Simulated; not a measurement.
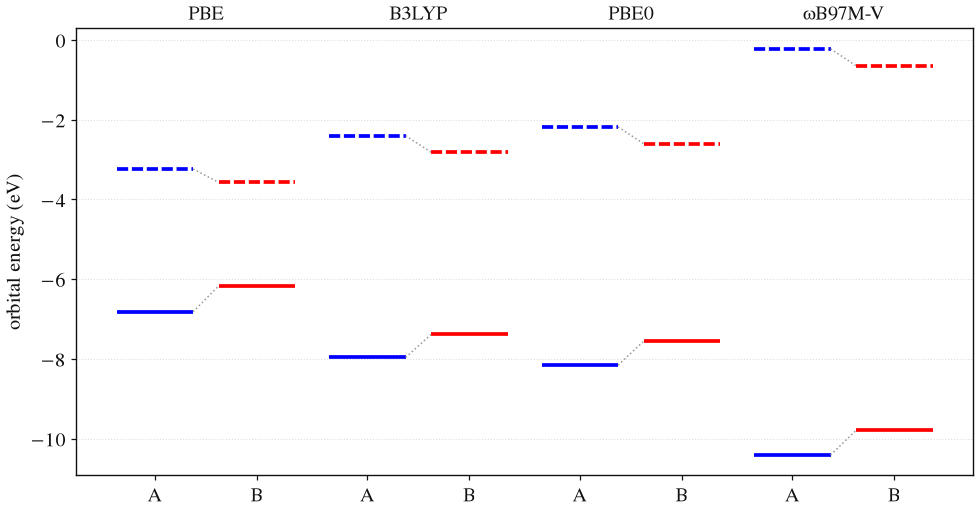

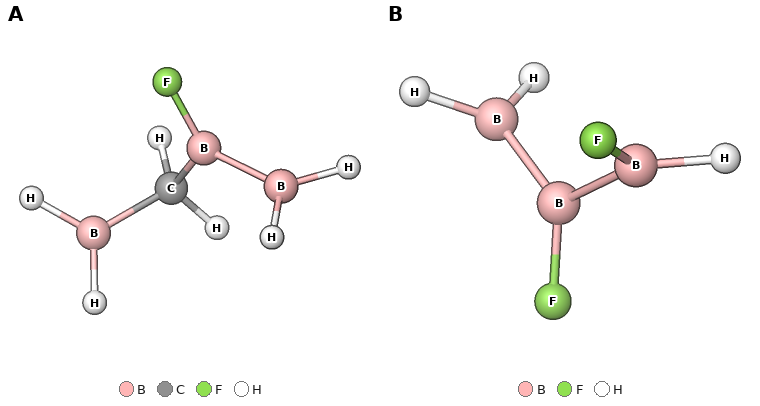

One change: A, CH₆B₃F (SMILES BCB(B)F), becomes B, B₃H₃F₂ (SMILES BB(F)BF). CH₄B (bound through C) on B is replaced by BHF (bound through B). HOMO (solid) and LUMO (dashed) computed in def2-TZVPP at PBE0-D4/def2-TZVP geometries, both minima by their frequencies, gas phase.

What does the change do to HOMO and LUMO?

Answer. PBE: the HOMO rises by 0.65 eV, the LUMO falls by 0.34 eV, and the separation goes from 3.58 to 2.60 eV. B3LYP: the HOMO rises by 0.58 eV, the LUMO falls by 0.42 eV, and the separation goes from 5.56 to 4.57 eV. PBE0: the HOMO rises by 0.60 eV, the LUMO falls by 0.42 eV, and the separation goes from 5.98 to 4.96 eV. ωB97M-V: the HOMO rises by 0.62 eV, the LUMO falls by 0.42 eV, and the separation goes from 10.19 to 9.15 eV.

Do the functionals agree on the effect?

Answer. They agree on the direction for both levels; the HOMO shift lies between 0.58 and 0.65 eV and the LUMO shift between −0.42 and −0.34 eV, while the separations themselves differ by up to 6.6 eV between functionals.

Note: one conformer of each flexible molecule.
